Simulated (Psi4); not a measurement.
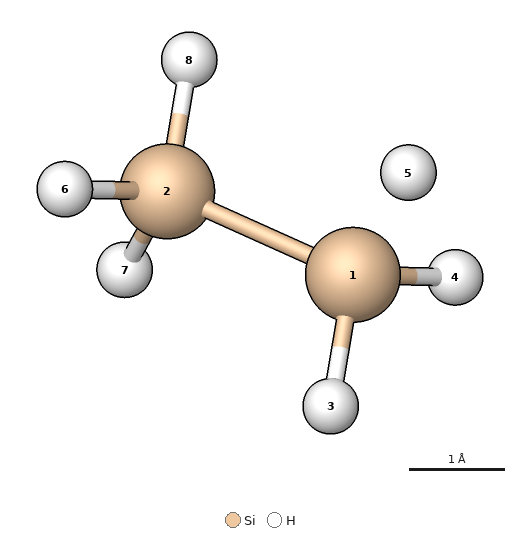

**Figure 1.** The structure as given in the input (ball-and-stick view, seen at a tilt; atoms are numbered from 1 in the order of the input). Sticks are drawn by distance; a stretched bond gets none, so the picture shows separate pieces. Bond lengths as drawn: H–Si 1.49 Å and Si–Si 2.34 Å.

**Si₂H₆: single-point calculation**

System: Si₂H₆.
Method: OMP2/aug-cc-pVDZ, RHF (Psi4 1.11).

A bond length was changed on purpose from its optimised value.

### Input (job.py)
```python
import psi4

psi4.set_memory('1600 MB')
psi4.set_num_threads(1)
psi4.set_output_file('h6si2.out', False)

molecule = psi4.geometry("""
0 1
Si    -0.15163540     0.26081811    -2.06169687
Si     1.17873179    -1.61870349     1.71000750
H      2.06765896     1.12631268    -3.55458051
H     -1.61125986    -1.57996411    -3.60560311
H     -2.28278916     3.14469324    -1.35663438
H      2.64421440     0.22000003     3.25070121
H      2.81258900    -3.84121039     1.16765610
H     -1.04075155    -2.47815094     3.20591470
units bohr
symmetry c1
no_reorient
no_com
""")

psi4.set_options({
    'basis': 'aug-cc-pVDZ',
    'puream': True,
    'e_convergence': 1e-09,
    'd_convergence': 1e-08,
    'scf_type': 'pk',
    'num_frozen_docc': 10,
})

result = psi4.energy('omp2', molecule=molecule)
print('E =', round(result, 9))
```

Run as:
```bash
python job.py
```

### Log
```
Psi4 1.11 release

   => Loading Basis Set <=

    Name: AUG-CC-PVDZ
    Role: ORBITAL
    Keyword: BASIS

         ---------------------------------------------------------
                                   SCF
                              RHF Reference
                        1 Threads,   1525 MiB Core
         ---------------------------------------------------------

  ==> Geometry <==

    Molecular point group: c1
    Full point group: C1

    Geometry (in Bohr), charge = 0, multiplicity = 1:

       Center              X                  Y                   Z               Mass
    ------------   -----------------  -----------------  -----------------  -----------------
         SI          -0.151635400000     0.260818110000    -2.061696870000    27.976926534650
         SI           1.178731790000    -1.618703490000     1.710007500000    27.976926534650
         H            2.067658960000     1.126312680000    -3.554580510000     1.007825032230
         H           -1.611259860000    -1.579964110000    -3.605603110000     1.007825032230
         H           -2.282789160000     3.144693240000    -1.356634380000     1.007825032230
         H            2.644214400000     0.220000030000     3.250701210000     1.007825032230
         H            2.812589000000    -3.841210390000     1.167656100000     1.007825032230
         H           -1.040751550000    -2.478150940000     3.205914700000     1.007825032230

  Running in c1 symmetry.

  Rotational constants: A =      0.70056  B =      0.16549  C =      0.14767 [cm^-1]
  Rotational constants: A =  21002.27984  B =   4961.16380  C =   4427.13039 [MHz]
  Nuclear repulsion =   89.313734279271927

  Charge       = 0
  Multiplicity = 1
  Electrons    = 34
  Nalpha       = 17
  Nbeta        = 17

  ==> Algorithm <==

  SCF Algorithm Type is PK.
  DIIS enabled.
  MOM disabled.
  Fractional occupation disabled.
  Guess Type is SAD.
  Energy threshold   = 1.00e-09
  Density threshold  = 1.00e-08
  Integral threshold = 1.00e-12

  ==> Primary Basis <==

  Basis Set: AUG-CC-PVDZ
    Blend: AUG-CC-PVDZ
    Number of shells: 52
    Number of basis functions: 108
    Number of Cartesian functions: 112
    Spherical Harmonics?: true
    Max angular momentum: 2

  ==> Integral Setup <==

  Using in-core PK algorithm.
   Calculation information:
      Number of atoms:                   8
      Number of AO shells:              52
      Number of primitives:            148
      Number of atomic orbitals:       112
      Number of basis functions:       108

      Integral cutoff                 1.00e-12
      Number of threads:                 1

  Performing in-core PK
  Using 34650882 doubles for integral storage.
  We computed 947164 shell quartets total.
  Whereas there are 950131 unique shell quartets.

  ==> DiskJK: Disk-Based J/K Matrices <==

    J tasked:                  Yes
    K tasked:                  Yes
    wK tasked:                  No
    Memory [MiB]:             1144
    Schwarz Cutoff:          1E-12

  Minimum eigenvalue in the overlap matrix is 3.1029559594E-04.
  Reciprocal condition number of the overlap matrix is 3.3299398806E-05.
    Using symmetric orthogonalization.

  ==> Pre-Iterations <==

  SCF Guess: Superposition of Atomic Densities via on-the-fly atomic UHF (no occupation information).

   -------------------------
    Irrep   Nso     Nmo
   -------------------------
     A        108     108
   -------------------------
    Total     108     108
   -------------------------

  ==> Iterations <==

                        Total Energy        Delta E     RMS |[F,P]|

   @RHF iter SAD:  -580.56719252298853   -5.80567e+02   0.00000e+00
   @RHF iter   1:  -581.25014216987859   -6.82950e-01   1.59657e-03 DIIS/ADIIS
   @RHF iter   2:  -581.29562428502516   -4.54821e-02   5.41165e-04 DIIS/ADIIS
   @RHF iter   3:  -581.30114083349258   -5.51655e-03   1.68150e-04 DIIS/ADIIS
   @RHF iter   4:  -581.30183263283732   -6.91799e-04   2.20645e-05 DIIS
   @RHF iter   5:  -581.30184453682398   -1.19040e-05   3.80552e-06 DIIS
   @RHF iter   6:  -581.30184490261570   -3.65792e-07   7.64346e-07 DIIS
   @RHF iter   7:  -581.30184491745013   -1.48344e-08   1.89706e-07 DIIS
   @RHF iter   8:  -581.30184491842328   -9.73159e-10   4.77546e-08 DIIS
   @RHF iter   9:  -581.30184491849570   -7.24185e-11   9.19928e-09 DIIS
  Energy and wave function converged.

  ==> Post-Iterations <==

    Orbital Energies [Eh]
    ---------------------

    Doubly Occupied:

       1A    -68.812825     2A    -68.788312     3A     -6.156069
       4A     -6.137446     5A     -4.262052     6A     -4.261968
       7A     -4.261462     8A     -4.243301     9A     -4.243247
      10A     -4.243236    11A     -0.758599    12A     -0.672952
      13A     -0.505643    14A     -0.493172    15A     -0.477055
      16A     -0.433352    17A     -0.399371

    Virtual:

      18A      0.037247    19A      0.040444    20A      0.063566
      21A      0.067395    22A      0.070270    23A      0.071851
      24A      0.072655    25A      0.083730    26A      0.088040
      27A      0.092337    28A      0.100463    29A      0.102365
      30A      0.133352    31A      0.144914    32A      0.155740
      33A      0.166077    34A      0.189187    35A      0.193486
      36A      0.211470    37A      0.232028    38A      0.239368
      39A      0.240910    40A      0.266624    41A      0.319481
      42A      0.320659    43A      0.329450    44A      0.354902
      45A      0.367302    46A      0.368020    47A      0.388383
      48A      0.397351    49A      0.403655    50A      0.405080
      51A      0.411042    52A      0.432175    53A      0.435718
      54A      0.454327    55A      0.469451    56A      0.523752
      57A      0.525359    58A      0.541551    59A      0.543633
      60A      0.558526    61A      0.576075    62A      0.586780
      63A      0.594595    64A      0.597207    65A      0.610157
      66A      0.637305    67A      0.683568    68A      0.686808
      69A      0.697482    70A      0.727375    71A      0.757572
      72A      0.770275    73A      0.771199    74A      0.788850
      75A      0.796782    76A      0.810180    77A      0.874613
      78A      0.896519    79A      0.940543    80A      0.979499
      81A      0.995121    82A      0.998940    83A      1.001777
      84A      1.183984    85A      1.266545    86A      1.305454
      87A      1.374035    88A      1.385532    89A      1.419462
      90A      1.438947    91A      1.779804    92A      1.833363
      93A      1.897337    94A      1.903183    95A      1.910310
      96A      1.926405    97A      1.956502    98A      2.001042
      99A      2.012923   100A      2.043594   101A      2.103958
     102A      2.123169   103A      2.126354   104A      2.189566
     105A      2.237368   106A      2.272017   107A      2.334927
     108A      2.373232

    Final Occupation by Irrep:
              A
    DOCC [    17 ]
    NA   [    17 ]
    NB   [    17 ]

  @RHF Final Energy:  -581.30184491849570

   => Energetics <=

    Nuclear Repulsion Energy =             89.3137342792719267
    One-Electron Energy =                -982.9310342412516093
    Two-Electron Energy =                 312.3154550434840075
    Total Energy =                       -581.3018449184957035

Computation Completed

Properties will be evaluated at   0.000000,   0.000000,   0.000000 [a0]

Properties computed using the SCF density matrix

 Multipole Moments:

 ------------------------------------------------------------------------------------
     Multipole            Electronic (a.u.)      Nuclear  (a.u.)        Total (a.u.)
 ------------------------------------------------------------------------------------

 L = 1.  Multiply by 2.5417464519 to convert [e a0] to [Debye]
 Dipole X            :        -16.7620967           16.9690112            0.2069146
 Dipole Y            :         22.1376814          -22.4187148           -0.2810334
 Dipole Z            :          5.8007536           -5.8161972           -0.0154436
 Magnitude           :                                                    0.3493307

 ------------------------------------------------------------------------------------

	total time  =          9 seconds =       0.15 minutes
  Constructing Basis Sets for DFOCC...

   => Loading Basis Set <=

    Name: (AUG-CC-PVDZ AUX)
    Role: JKFIT
    Keyword: DF_BASIS_SCF

   => Loading Basis Set <=

    Name: (AUG-CC-PVDZ AUX)
    Role: RIFIT
    Keyword: DF_BASIS_CC

  Module DFOCC Options:
  ----------------------------------------------------------------------------
  ACTIVE                        => (empty)
  BASIS_RELATIVISTIC            => (empty)
  BENCH                         => (empty)
  CC_DIIS_MAX_VECS              => (empty)
  CC_DIIS_MIN_VECS              => (empty)
  CC_LAMBDA                     => (empty)
  CC_MAXITER                    => (empty)
  CC_TYPE                       => (empty)
  CHOLESKY                      => FALSE           !
  CHOLESKY_TOLERANCE            => (empty)
  CI_TYPE                       => (empty)
  COMPUT_S2                     => (empty)
  CUBEPROP_BASIS_FUNCTIONS      => (empty)
  CUBEPROP_FILEPATH             => (empty)
  CUBEPROP_ISOCONTOUR_THRESHOLD => (empty)
  CUBEPROP_ORBITALS             => (empty)
  CUBEPROP_TASKS                => (empty)
  CUBIC_BASIS_TOLERANCE         => (empty)
  CUBIC_BLOCK_MAX_POINTS        => (empty)
  CUBIC_GRID_OVERAGE            => (empty)
  CUBIC_GRID_SPACING            => (empty)
  CUTOFF                        => (empty)
  DDX                           => (empty)
  DEBUG                         => (empty)
  DERTYPE                       => (empty)
  DF_BASIS_CC                   => (empty)
  DIE_IF_NOT_CONVERGED          => (empty)
  DKH_ORDER                     => (empty)
  DOCC                          => (empty)
  DO_DIIS                       => (empty)
  DO_LEVEL_SHIFT                => (empty)
  DO_SCS                        => FALSE           !
  DO_SOS                        => FALSE           !
  E3_SCALE                      => (empty)
  EKT_IP                        => (empty)
  EXTERNAL_POTENTIAL_SYMMETRY   => (empty)
  E_CONVERGENCE                 => 1e-09           !
  FREEZE_CORE                   => (empty)
  FREEZE_CORE_POLICY            => (empty)
  FROZEN_DOCC                   => (empty)
  FROZEN_UOCC                   => (empty)
  HESS_TYPE                     => (empty)
  INTEGRAL_CUTOFF               => (empty)
  INTEGRAL_PACKAGE              => (empty)
  LEVEL_SHIFT                   => (empty)
  LINEQ_SOLVER                  => (empty)
  LITERAL_CFOUR                 => (empty)
  LS_THC_BASIS_TOLERANCE        => (empty)
  LS_THC_DF                     => (empty)
  LS_THC_PRUNING_SCHEME         => (empty)
  LS_THC_RADIAL_POINTS          => (empty)
  LS_THC_SPHERICAL_POINTS       => (empty)
  LS_THC_S_EPSILON              => (empty)
  LS_THC_WEIGHTS_TOLERANCE      => (empty)
  MAT_NUM_COLUMN_PRINT          => (empty)
  MAX_MOGRAD_CONVERGENCE        => (empty)
  MAX_RADIAL_MOMENT             => (empty)
  MBIS_D_CONVERGENCE            => (empty)
  MBIS_MAXITER                  => (empty)
  MBIS_PRUNING_SCHEME           => (empty)
  MBIS_RADIAL_POINTS            => (empty)
  MBIS_SPHERICAL_POINTS         => (empty)
  MOLDEN_WITH_VIRTUAL           => (empty)
  MOLDEN_WRITE                  => (empty)
  MO_DIIS_NUM_VECS              => (empty)
  MO_MAXITER                    => (empty)
  MO_STEP_MAX                   => (empty)
  MP2_AMP_TYPE                  => (empty)
  MP2_OS_SCALE                  => (empty)
  MP2_SOS_SCALE                 => (empty)
  MP2_SOS_SCALE2                => (empty)
  MP2_SS_SCALE                  => (empty)
  MP2_TYPE                      => (empty)
  MP_TYPE                       => (empty)
  NAT_ORBS                      => FALSE           !
  NUM_FROZEN_DOCC               => 10              !
  NUM_FROZEN_UOCC               => (empty)
  NUM_GPUS                      => (empty)
  OCC_ORBS_PRINT                => (empty)
  OEPROP                        => (empty)
  OO_SCALE                      => (empty)
  OPT_METHOD                    => (empty)
  ORBITAL_OPTIMIZER_PACKAGE     => (empty)
  ORB_OPT                       => TRUE            !
  ORB_RESP_SOLVER               => (empty)
  ORTH_TYPE                     => (empty)
  PARENT_SYMMETRY               => (empty)
  PCG_BETA_TYPE                 => (empty)
  PCG_CONVERGENCE               => (empty)
  PCG_MAXITER                   => (empty)
  PCM                           => (empty)
  PE                            => (empty)
  PPL_TYPE                      => (empty)
  PRINT                         => (empty)
  PRINT_NOONS                   => (empty)
  PROPERTIES                    => (empty)
  PROPERTIES_ORIGIN             => (empty)
  PUREAM                        => TRUE            !
  QCHF                          => (empty)
  QC_MODULE                     => (empty)
  RAS1                          => (empty)
  RAS2                          => (empty)
  RAS3                          => (empty)
  RAS4                          => (empty)
  READ_SCF_3INDEX               => (empty)
  REGULARIZATION                => (empty)
  REG_PARAM                     => (empty)
  RELATIVISTIC                  => (empty)
  REMP_A                        => (empty)
  RESTRICTED_DOCC               => (empty)
  RESTRICTED_UOCC               => (empty)
  RMS_MOGRAD_CONVERGENCE        => (empty)
  R_CONVERGENCE                 => (empty)
  SCF_TYPE                      => PK              !
  SCREENING                     => (empty)
  SCS_TYPE                      => (empty)
  SOCC                          => (empty)
  SOS_TYPE                      => (empty)
  TRIPLES_IABC_TYPE             => (empty)
  WFN                           => (empty)
  WFN_TYPE                      => DF-OMP2         !
  WRITER_FILE_LABEL             => (empty)
  ZORA_BASIS_TOLERANCE          => (empty)
  ZORA_NR_DEBUG                 => (empty)
  ZORA_PRUNING_SCHEME           => (empty)
  ZORA_RADIAL_POINTS            => (empty)
  ZORA_SPHERICAL_POINTS         => (empty)

	Warning: cc_lambda option is changed to TRUE
	For this residual convergence, default PCG convergence is:     1.00e-07
	For this energy convergence, default RMS orbital gradient is:     3.16e-07
	For this energy convergence, default MAX orbital gradient is:     2.00e-06

 ==============================================================================
 ==============================================================================
 ==============================================================================

                      DF-OMP2 (DF-OO-MP2)

 ==============================================================================
 ==============================================================================
 ==============================================================================

	MO Hessian type is changed to 'HF'
	MO spaces...

	 FC   OCC   VIR   FV
	----------------------
	 10    7    91    0
	Number of basis functions in the DF-HF basis: 448
	Number of basis functions in the DF-CC basis: 322

	Minimum required memory for amplitudes:      9.29 MB

	Computing DF-MP2 energy using SCF MOs (Canonical DF-MP2)...
	=======================================================================
	Nuclear Repulsion Energy (a.u.)    :    89.31373427927193
	DF-HF Energy (a.u.)                :  -581.30184491849570
	REF Energy (a.u.)                  :  -581.30184491849570
	DF-MP2 Correlation Energy (a.u.)   :    -0.22580123437748
	DF-MP2 Total Energy (a.u.)         :  -581.52764615287322
	=======================================================================

	Number of independent-pairs: 1617

 ==============================================================================
 ================ Performing DF-OMP2 iterations... ============================
 ==============================================================================
	            Minimizing DF-MP2-L Functional
	            ------------------------------
 Iter       E_total           DE           RMS MO Grad      MAX MO Grad      RMS T2
 ----    ---------------    ----------     -----------      -----------     ----------
	successfully fired up coupled DIIS...
   1     -581.5303482447     -2.71e-03       1.42e-04         1.39e-03        1.86e-05
   2     -581.5303865741     -3.83e-05       7.04e-05         8.47e-04        1.90e-06
   3     -581.5303996605     -1.31e-05       5.72e-05         7.20e-04        1.04e-07
   4     -581.5304223885     -2.27e-05       2.58e-05         3.88e-04        1.18e-07
   5     -581.5304269679     -4.58e-06       1.40e-05         2.04e-04        2.42e-08
   6     -581.5304284355     -1.47e-06       5.10e-06         1.00e-04        4.73e-08
   7     -581.5304285861     -1.51e-07       3.09e-06         6.20e-05        1.24e-08
   8     -581.5304286335     -4.74e-08       2.00e-06         4.15e-05        5.03e-09
   9     -581.5304286600     -2.65e-08       1.11e-06         2.16e-05        2.20e-09
  10     -581.5304286677     -7.71e-09       6.59e-07         1.29e-05        1.41e-09
  11     -581.5304286708     -3.05e-09       3.58e-07         8.33e-06        1.37e-09
  12     -581.5304286717     -9.14e-10       2.04e-07         5.24e-06        4.64e-10
  13     -581.5304286720     -2.86e-10       1.16e-07         3.37e-06        4.84e-10
  14     -581.5304286720     -8.31e-11       7.85e-08         2.21e-06        1.14e-10
  15     -581.5304286721     -3.30e-11       5.71e-08         1.41e-06        7.62e-11
  16     -581.5304286721     -1.81e-11       3.95e-08         8.44e-07        8.36e-11
  17     -581.5304286721     -1.05e-11       2.53e-08         6.40e-07        3.36e-11
  18     -581.5304286721     -4.09e-12       1.37e-08         3.74e-07        5.20e-11
  19     -581.5304286721     -1.59e-12       1.01e-08         2.59e-07        2.46e-11

 ==============================================================================
 ======================== DF-OMP2 ITERATIONS ARE CONVERGED ====================
 ==============================================================================

	Computing MP2 energy using optimized MOs...
	=======================================================================
	Nuclear Repulsion Energy (a.u.)    :    89.31373427927193
	DF-HF Energy (a.u.)                :  -581.30184491849570
	REF Energy (a.u.)                  :  -581.29890832766046
	DF-MP2 Correlation Energy (a.u.)   :    -0.22858375361795
	DF-MP2 Total Energy (a.u.)         :  -581.53042867211366
	=======================================================================

	=======================================================================
	================ DF-OMP2 FINAL RESULTS ================================
	=======================================================================
	Nuclear Repulsion Energy (a.u.)    :    89.31373427927193
	DF-HF Energy (a.u.)                :  -581.30184491849570
	REF Energy (a.u.)                  :  -581.29890832766046
	DF-OMP2 Correlation Energy (a.u.)  :    -0.22858375361920
	Edfomp2 - Eref (a.u.)              :    -0.23152034445445
	DF-OMP2 Total Energy (a.u.)        :  -581.53042867211491
	=======================================================================

	total time  =         27 seconds =       0.45 minutes
```

### Standard output
```
E = -581.530428672
```

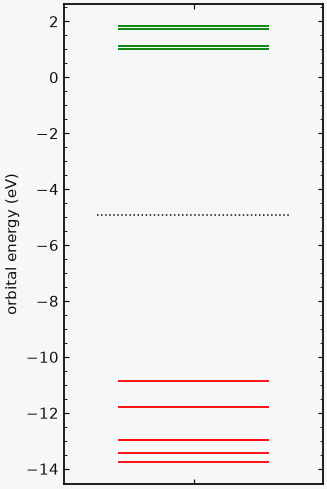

**Figure 2.** Orbital energies near the frontier (SCF reference); the dotted line parts filled from empty levels, and levels within 0.02 eV of each other stand side by side. Highest filled −10.87 eV, lowest empty 1.01 eV, 11.88 eV apart.

### Results in brief

- outcome: converged
- total energy: −581.530429 hartree
- SCF energy: −581.301845 hartree
- MP2 energy: −581.527646 hartree
- correlation energy: −0.228584 hartree
- basis functions: 108
- HOMO of the SCF reference: −10.87 eV
- LUMO of the SCF reference: 1.01 eV
- hardware: 1 thread of AMD EPYC (Zen 3), 192 GiB of memory available, shared host
- wall time: 38 s
- peak memory: 0.52 GiB
